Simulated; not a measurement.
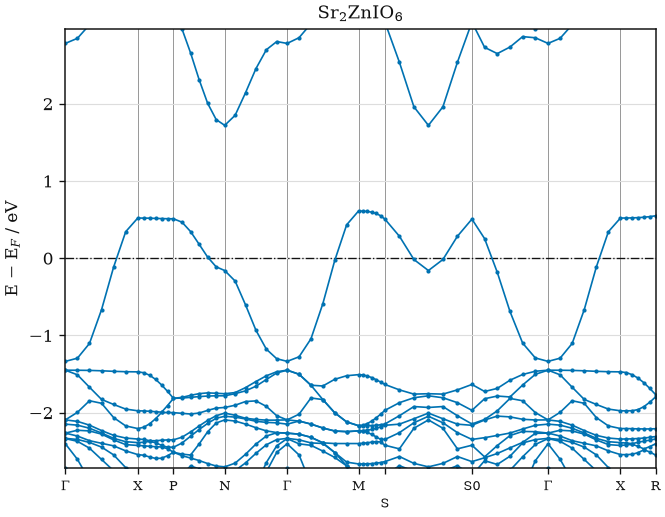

Describe the figure.

Band structure of Sr₂ZnIO₆, space group I4/m (No. 87), 10 atoms in the cell, a structure borrowed from another compound. Computed with an electronic-structure code: DFT with r2SCAN, PAW plane waves, no spin polarisation, 6×6×6 k mesh, 500 eV cutoff, Fermi-Dirac smearing of 0.1 eV. Energies are counted from the Fermi level. The path runs straight from each named point to the next. The path has few k points, so lines between them are rough.

A metal: bands cross the Fermi level along this path. At Γ the nearest levels lie 1.33 eV below and 2.78 eV above the Fermi level.

The structure was built from a prototype or by substitution, so it need not be a known phase. The electron count is odd and the run has no spin polarisation, so a magnetic state may lie lower. The atoms aren't at rest in this cell (largest force 0.7 eV/Å), so the relaxed material can differ. The cell is at −17 GPa in this functional.

Time and hardware: the run behind this (10 atoms in its input) took 38 s (wall time) on one thread (processor not recorded). The program was a development build.
